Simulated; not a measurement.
**Nb3N: geometry relaxation (part 1 of 2)**

The run: geometry relaxation of Nb3N (Pm-3m, 4 atoms in the cell). Method and program: DFT PBE, scalar-relativistic, plane waves, PAW, no spin polarisation.

The structure was made by swapping elements on the sites of another compound; it need not be a known phase. It belongs to a series of runs on one base structure; here: anti-ReO3 type (Pm-3m, No. 221).

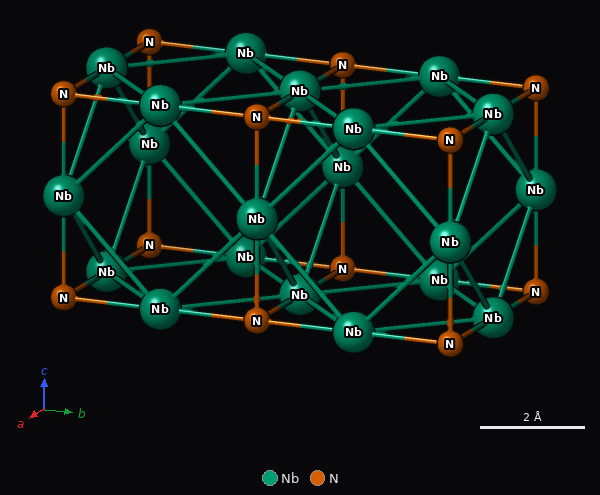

The starting structure (ball-and-stick view of the cell of the calculation, repeated 1 × 2 × 1, seen slightly off an axis). Near neighbours in the crystal (not all of them lie inside the picture): Nb has 2 N at 2.05 Å and 8 Nb at 2.90 Å; N has 6 Nb at 2.05 Å.

### Results in brief

| quantity | value |
| --- | --- |
| outcome | converged |
| space group (tolerance 0.01 Å) | Pm-3m (221) |
| electrons treated | 44 |
| free energy | −14040.2024 eV |
| Fermi energy | 13.582 eV |
| gap on the k-point mesh | none (metallic) |
| pressure | 0.14 GPa |
| final volume | 74.22 Å³ |
| largest force (length of the vector) at the end | under 0.001 eV/Å |
| final cell | a = 4.202 Å, b = 4.202 Å, c = 4.202 Å, α = 90.00°, β = 90.00°, γ = 90.00° |
| hardware | 1 thread of Intel Xeon (Granite Rapids), 192 GiB of memory available, shared host |
| wall time | 3.7 s |
| peak memory | 0.37 GiB |

### The input
```yaml
crystal:
  lattice:
    - [4.1019805328, 0.0, 0.0]
    - [0.0, 4.1019805328, 0.0]
    - [0.0, 0.0, 4.1019805328]
  atoms:
    - { symbol: Nb, position: [0.5, 0.0, 0.0] }
    - { symbol: Nb, position: [0.0, 0.5, 0.0] }
    - { symbol: Nb, position: [0.0, 0.0, 0.5] }
    - { symbol: "N", position: [0.0, 0.0, 0.0] }
basis:
  ecutwfc: 420
kpoints:
  mp_grid: { grid: [4, 4, 4] }
hamiltonian:
  xc: pbe
scf:
  occupations: { method: gaussian, width: 0.1 }
  lower_state_search: "off"
output:
  forces: true
  stress: true
  eigenvalues: true
relax:
  adjacent_minimum: "off"
  f_tol: 0.04
  max_steps: 70
  cell: { stress_tol: 0.4 }
```

Launch command:
```bash
dft run input.yaml --threads 1 --pin off --max-ram 2560MiB --backend cpu --events-out ev --progress --plain --runs-dir out
```

### The program's output
```
Engine: dft, x86_64-unknown-linux-gnu
Pseudopotentials: kind: paw
Pseudopotential: Nb, paw, valence charge 13, recommended cutoff 420 eV (normal), Nb.paw
Pseudopotential: N, paw, valence charge 5, recommended cutoff 420 eV (normal), N.paw
Functional definition: PBE
  parameter kappa = 0.804
  parameter beta = 0.06672455060314922
  exchange = pbe_x(kappa = kappa, mu = beta*pi^2/3)
  correlation = pbe_c(beta = beta)
Crystal: 4 atoms, lattice volume = 69.021 Å³
Basis set: ecut = 420 eV, 1357 PW (Γ), exchange–correlation on 60×60×60 points (8 copies of the dense FFT grid, shifted against one another)
Bands: 27, of which v1, the nominal top of the filled ones, is band 22 counted from 1 (21 counted from 0)
Symmetry: 48 space group operations
Space group: Pm-3m (ITA 221), of the structure as read, at distance tolerance 4.1e-5 Å
k-points: 10 of 64
Non-local potential: Nb, projectors of the file, l = 0: 3, l = 1: 2, l = 2: 2, l = 3: 1
Non-local potential: N, projectors of the file, l = 0: 2, l = 1: 2, l = 2: 1
PAW form: soft (Blöchl's): semilocal exchange-correlation on the pseudo side does not see the compensation charge
PAW one-centre angular grid: Nb, 590 points (default); XC on 64 Gauss nodes
PAW one-centre angular grid: N, 110 points (default); XC on 64 Gauss nodes
Initial density: superposition of atomic densities (neutral atoms: chi_scale 0, normalization atom), corrected by the library's trained network
Initial wavefunctions: pseudopotential atomic-orbital guess
Functional: x = pbe(κ = 0.804, μ = 0.2195149727645171), c = pbe(β = 0.06672455060314922)
SCF iter   1: F=—  HF=-14039.985860 eV  |F-HF|=—  |Δ(HF+E_count)|=         —  Δρ=5.97e-3  dr2=2.37e-2  ethr=1.77e-3  ⟨swp⟩=4.8  Hψ=1122  notcnv=0
preconditioner: auto → Resta (q_TF=auto, 2.531 Å⁻¹)  ε∞=12.7  [insulator: Δε(μ)=0.387 eV  Ē_g=5.853 eV  σ=0.100 eV  W_gap=0.61  n_scr=18 (ndim 8)  ℏωp=20.0 eV  f_vac=0.003  D(μ)=5.99/eV (n_scr^D=80)  ε∞_Penn≈12.7]
SCF iter   2: F=—  HF=-14039.982076 eV  |F-HF|=—  |Δ(HF+E_count)|=   3.78e-3  Δρ=2.90e-3  dr2=5.59e-3  ethr=5.39e-5  ⟨swp⟩=1.3  Hψ=359  notcnv=0
SCF iter   3: F=—  HF=-14039.981237 eV  |F-HF|=—  |Δ(HF+E_count)|=   8.40e-4  Δρ=5.20e-4  dr2=3.19e-4  ethr=1.27e-5  ⟨swp⟩=2.9  Hψ=506  notcnv=0
SCF iter   4: F=—  HF=-14039.981214 eV  |F-HF|=—  |Δ(HF+E_count)|=   2.29e-5  Δρ=1.69e-4  dr2=3.18e-5  ethr=7.25e-7  ⟨swp⟩=2.1  Hψ=369  notcnv=0
SCF iter   5: F=—  HF=-14039.981396 eV  |F-HF|=—  |Δ(HF+E_count)|=   1.82e-4  Δρ=5.09e-5  dr2=2.38e-6  ethr=7.23e-8  ⟨swp⟩=2.1  Hψ=359  notcnv=0
SCF iter   6: F=—  HF=-14039.981397 eV  |F-HF|=—  |Δ(HF+E_count)|=   9.28e-7  Δρ=1.17e-5  dr2=1.28e-7  ethr=5.42e-9  ⟨swp⟩=2.0  Hψ=306  notcnv=0
SCF iter   7: F=-14039.981397 eV  HF=-14039.981397 eV  |F-HF|=8.00e-10  |Δ(HF+E_count)|=   4.16e-8  Δρ=2.65e-6  dr2=4.06e-9  ethr=2.27e-10  ⟨swp⟩=6.0  Hψ=1009  notcnv=0
SCF 1 converged in 7 iterations: F = -14039.981397 eV  dr2 = 4.06e-9
  greatest PAW one-centre occupation: 0.998 electrons in one spin orbital (limit 2), on the Nb atom at site 2 (counted from 0), in its partial waves of l = 0
relax step   1: F+E_penalty+E_count = -14039.98139683 eV  Δ(F+E_penalty+E_count) = +0.000e0 eV  max|allowed force component| = 6.850e-29 eV/Å  Δτ_max = 0.0000 Å  P = +14.343 GPa  Ω = 69.021 Å³  (7 SCF iters, dr2 threshold 1.00e-7 eV, accepted)
Crystal: 4 atoms, lattice volume = 76.369 Å³
Basis set: ecut = 420 eV, 1503 PW (Γ), exchange–correlation on 60×60×60 points (8 copies of the dense FFT grid, shifted against one another)
Initial density: handed on by an earlier stage of this run
Initial wavefunctions: those handed on with the density
iter 1 solved again at ethr=6.17e-4 eV; its pass at ethr=3.10e-3 eV (dr2=2.71e-1 eV) is discarded
SCF iter   1: F=—  HF=-14040.221660 eV  |F-HF|=—  |Δ(HF+E_count)|=         —  Δρ=1.69e-2  dr2=2.78e-1  ethr=6.17e-4  ⟨swp⟩=1.0  Hψ=1427  notcnv=0
preconditioner: auto → Kerker (q_TF=auto, 2.489 Å⁻¹)  [metal: Δε(μ)=0.071 eV  Ē_g=5.317 eV  σ=0.100 eV  W_gap=0.36  n_scr=18 (ndim 8)  ℏωp=19.0 eV  f_vac=0.003  D(μ)=5.11/eV (n_scr^D=56)]
SCF iter   2: F=—  HF=-14040.167946 eV  |F-HF|=—  |Δ(HF+E_count)|=   5.37e-2  Δρ=4.66e-3  dr2=2.76e-2  ethr=6.17e-4  ⟨swp⟩=2.0  Hψ=336  notcnv=0
preconditioner: auto → Resta (q_TF=auto, 2.489 Å⁻¹)  ε∞=13.2  [insulator: Δε(μ)=0.305 eV  Ē_g=5.439 eV  σ=0.100 eV  W_gap=0.52  n_scr=18 (ndim 8)  ℏωp=19.0 eV  f_vac=0.003  D(μ)=5.48/eV (n_scr^D=56)  ε∞_Penn≈13.2]
SCF iter   3: F=—  HF=-14040.162975 eV  |F-HF|=—  |Δ(HF+E_count)|=   4.97e-3  Δρ=1.57e-3  dr2=2.18e-3  ethr=6.26e-5  ⟨swp⟩=2.0  Hψ=379  notcnv=0
SCF iter   4: F=—  HF=-14040.162575 eV  |F-HF|=—  |Δ(HF+E_count)|=   3.99e-4  Δρ=2.39e-4  dr2=4.72e-5  ethr=4.96e-6  ⟨swp⟩=2.0  Hψ=356  notcnv=0
SCF iter   5: F=—  HF=-14040.162861 eV  |F-HF|=—  |Δ(HF+E_count)|=   2.85e-4  Δρ=6.15e-5  dr2=5.25e-6  ethr=1.07e-7  ⟨swp⟩=2.4  Hψ=423  notcnv=0
SCF iter   6: F=-14040.162862 eV  HF=-14040.162862 eV  |F-HF|=8.58e-8  |Δ(HF+E_count)|=   9.24e-7  Δρ=1.87e-5  dr2=3.38e-7  ethr=9.09e-10  ⟨swp⟩=5.1  Hψ=1167  notcnv=0
SCF 2 converged in 6 iterations: F = -14040.162862 eV  dr2 = 3.38e-7
relax step   2: F+E_penalty+E_count = -14040.16286187 eV  Δ(F+E_penalty+E_count) = -1.815e-1 eV  max|allowed force component| = 5.693e-29 eV/Å  Δτ_max = 0.0000 Å  P = -4.559 GPa  Ω = 76.369 Å³  energy of the carried Pulay correction = -6.506e-3 eV  (6 SCF iters, dr2 threshold 4.00e-7 eV, accepted)
Crystal: 4 atoms, lattice volume = 74.457 Å³
Basis set: ecut = 420 eV, 1419 PW (Γ), exchange–correlation on 60×60×60 points (8 copies of the dense FFT grid, shifted against one another)
iter 1 solved again at ethr=2.87e-5 eV; its pass at ethr=3.10e-3 eV (dr2=1.26e-2 eV) is discarded
SCF iter   1: F=—  HF=-14040.197909 eV  |F-HF|=—  |Δ(HF+E_count)|=         —  Δρ=3.80e-3  dr2=1.32e-2  ethr=2.87e-5  ⟨swp⟩=1.1  Hψ=1419  notcnv=0
preconditioner: auto → Resta (q_TF=auto, 2.499 Å⁻¹)  ε∞=12.8  [insulator: Δε(μ)=0.344 eV  Ē_g=5.613 eV  σ=0.100 eV  W_gap=0.65  n_scr=18 (ndim 8)  ℏωp=19.2 eV  f_vac=0.001  D(μ)=5.86/eV (n_scr^D=80)  ε∞_Penn≈12.8]
SCF iter   2: F=—  HF=-14040.195211 eV  |F-HF|=—  |Δ(HF+E_count)|=   2.70e-3  Δρ=9.40e-4  dr2=9.26e-4  ethr=2.87e-5  ⟨swp⟩=2.0  Hψ=324  notcnv=0
SCF iter   3: F=—  HF=-14040.195068 eV  |F-HF|=—  |Δ(HF+E_count)|=   1.43e-4  Δρ=3.66e-4  dr2=7.94e-5  ethr=2.10e-6  ⟨swp⟩=2.0  Hψ=341  notcnv=0
SCF iter   4: F=—  HF=-14040.195320 eV  |F-HF|=—  |Δ(HF+E_count)|=   2.52e-4  Δρ=5.11e-5  dr2=1.93e-6  ethr=1.80e-7  ⟨swp⟩=2.8  Hψ=463  notcnv=0
iter 5 did not close the SCF: its close was put off for the readings that it lacked (scf_convergence_deferred on its scf_iter line)
SCF iter   5: F=-14040.195321 eV  HF=-14040.195321 eV  |F-HF|=9.51e-8  |Δ(HF+E_count)|=   2.26e-7  Δρ=1.38e-5  dr2=1.97e-7  ethr=4.38e-9  ⟨swp⟩=2.3  Hψ=460  notcnv=0
SCF iter   6: F=-14040.195321 eV  HF=-14040.195321 eV  |F-HF|=3.30e-9  |Δ(HF+E_count)|=   1.69e-8  Δρ=3.97e-6  dr2=2.11e-8  ethr=4.47e-10  ⟨swp⟩=2.4  Hψ=928  notcnv=0
SCF 3 converged in 6 iterations: F = -14040.195321 eV  dr2 = 2.11e-8
  greatest PAW one-centre occupation: 0.998 electrons in one spin orbital (limit 2), on the Nb atom at site 1 (counted from 0), in its partial waves of l = 0
relax step   3: F+E_penalty+E_count = -14040.19532064 eV  Δ(F+E_penalty+E_count) = -3.246e-2 eV  max|allowed force component| = 2.129e-29 eV/Å  Δτ_max = 0.0000 Å  P = -0.521 GPa  Ω = 74.457 Å³  energy of the carried Pulay correction = -4.878e-3 eV  (6 SCF iters, dr2 threshold 4.00e-7 eV, accepted)
Crystal: 4 atoms, lattice volume = 74.218 Å³
iter 1 solved again at ethr=6.10e-7 eV; its pass at ethr=3.10e-3 eV (dr2=2.69e-4 eV) is discarded
SCF iter   1: F=—  HF=-14040.195692 eV  |F-HF|=—  |Δ(HF+E_count)|=         —  Δρ=4.92e-4  dr2=2.21e-4  ethr=6.10e-7  ⟨swp⟩=2.3  Hψ=1330  notcnv=0
preconditioner: auto → Resta (q_TF=auto, 2.501 Å⁻¹)  ε∞=12.9  [insulator: Δε(μ)=0.341 eV  Ē_g=5.599 eV  σ=0.100 eV  W_gap=0.62  n_scr=18 (ndim 8)  ℏωp=19.3 eV  f_vac=0.001  D(μ)=5.83/eV (n_scr^D=80)  ε∞_Penn≈12.9]
SCF iter   2: F=—  HF=-14040.195904 eV  |F-HF|=—  |Δ(HF+E_count)|=   2.12e-4  Δρ=1.29e-4  dr2=1.81e-5  ethr=5.02e-7  ⟨swp⟩=2.0  Hψ=319  notcnv=0
SCF iter   3: F=—  HF=-14040.195901 eV  |F-HF|=—  |Δ(HF+E_count)|=   2.74e-6  Δρ=4.72e-5  dr2=1.33e-6  ethr=4.12e-8  ⟨swp⟩=2.0  Hψ=348  notcnv=0
iter 4 did not close the SCF: its close was put off for the readings that it lacked (scf_convergence_deferred on its scf_iter line)
SCF iter   4: F=-14040.195901 eV  HF=-14040.195901 eV  |F-HF|=1.43e-8  |Δ(HF+E_count)|=   8.82e-8  Δρ=7.60e-6  dr2=5.46e-8  ethr=3.03e-9  ⟨swp⟩=2.7  Hψ=466  notcnv=0
iter 5 did not close the SCF: its close was put off for the readings that it lacked (scf_convergence_deferred on its scf_iter line)
SCF iter   5: F=-14040.195901 eV  HF=-14040.195901 eV  |F-HF|=7.17e-9  |Δ(HF+E_count)|=   3.97e-9  Δρ=3.31e-6  dr2=1.08e-8  ethr=1.24e-10  ⟨swp⟩=2.2  Hψ=410  notcnv=0
SCF iter   6: F=-14040.195901 eV  HF=-14040.195901 eV  |F-HF|=1.36e-10  |Δ(HF+E_count)|=   1.58e-9  Δρ=7.13e-7  dr2=7.09e-10  ethr=2.45e-11  ⟨swp⟩=1.2  Hψ=657  notcnv=0
SCF 4 converged in 6 iterations: F = -14040.195901 eV  dr2 = 7.09e-10
relax step   4: F+E_penalty+E_count = -14040.19590085 eV  Δ(F+E_penalty+E_count) = -5.802e-4 eV  max|allowed force component| = 1.009e-29 eV/Å  Δτ_max = 0.0000 Å  P = +0.024 GPa  Ω = 74.218 Å³  energy of the carried Pulay correction = -4.670e-3 eV  (6 SCF iters, dr2 threshold 4.00e-7 eV, accepted)
Initial wavefunctions: pseudopotential atomic-orbital guess (no wavefunctions were taken with the density)
iter 1 solved again at ethr=3.93e-8 eV; its pass at ethr=3.10e-3 eV (dr2=1.73e-5 eV) is discarded
SCF iter   1: F=—  HF=-14040.202060 eV  |F-HF|=—  |Δ(HF+E_count)|=         —  Δρ=2.76e-4  dr2=9.26e-6  ethr=3.93e-8  ⟨swp⟩=4.0  Hψ=1932  notcnv=0
preconditioner: auto → Resta (q_TF=auto, 2.501 Å⁻¹)  ε∞=12.9  [insulator: Δε(μ)=0.341 eV  Ē_g=5.596 eV  σ=0.100 eV  W_gap=0.62  n_scr=18 (ndim 8)  ℏωp=19.3 eV  f_vac=0.001  D(μ)=5.82/eV (n_scr^D=80)  ε∞_Penn≈12.9]
SCF iter   2: F=—  HF=-14040.202350 eV  |F-HF|=—  |Δ(HF+E_count)|=   2.90e-4  Δρ=1.40e-4  dr2=1.71e-6  ethr=2.10e-8  ⟨swp⟩=2.1  Hψ=403  notcnv=0
SCF iter   3: F=—  HF=-14040.202358 eV  |F-HF|=—  |Δ(HF+E_count)|=   7.78e-6  Δρ=2.64e-5  dr2=9.57e-8  ethr=3.88e-9  ⟨swp⟩=2.0  Hψ=323  notcnv=0
iter 4 did not close the SCF: its close was put off for the readings that it lacked (scf_convergence_deferred on its scf_iter line)
SCF iter   4: F=-14040.202358 eV  HF=-14040.202358 eV  |F-HF|=6.09e-10  |Δ(HF+E_count)|=   2.13e-7  Δρ=1.56e-6  dr2=1.39e-9  ethr=2.17e-10  ⟨swp⟩=2.0  Hψ=355  notcnv=0
iter 5 did not close the SCF: its close was put off for the readings that it lacked (scf_convergence_deferred on its scf_iter line)
SCF iter   5: F=-14040.202358 eV  HF=-14040.202358 eV  |F-HF|=3.64e-12  |Δ(HF+E_count)|=  1.06e-10  Δρ=3.11e-7  dr2=4.79e-11  ethr=3.16e-12  ⟨swp⟩=2.0  Hψ=369  notcnv=0
SCF iter   6: F=-14040.202358 eV  HF=-14040.202358 eV  |F-HF|=1.82e-12  |Δ(HF+E_count)|=  1.82e-11  Δρ=5.83e-8  dr2=2.95e-12  ethr=1.00e-12  ⟨swp⟩=2.3  Hψ=739  notcnv=0
SCF 5 converged in 6 iterations: F = -14040.202358 eV  dr2 = 2.95e-12
  greatest PAW one-centre occupation: 0.998 electrons in one spin orbital (limit 2), on the Nb atom at site 0 (counted from 0), in its partial waves of l = 0
relax step   5: F+E_penalty+E_count = -14040.20235811 eV  Δ(F+E_penalty+E_count) = -6.457e-3 eV  max|allowed force component| = 3.907e-30 eV/Å  Δτ_max = 0.0000 Å  P = +0.135 GPa  Ω = 74.218 Å³  stress off target by 1.35e-1 GPa  SCF on the basis re-selected at this cell (its energy is not comparable with the rows above)  (6 SCF iters)
```
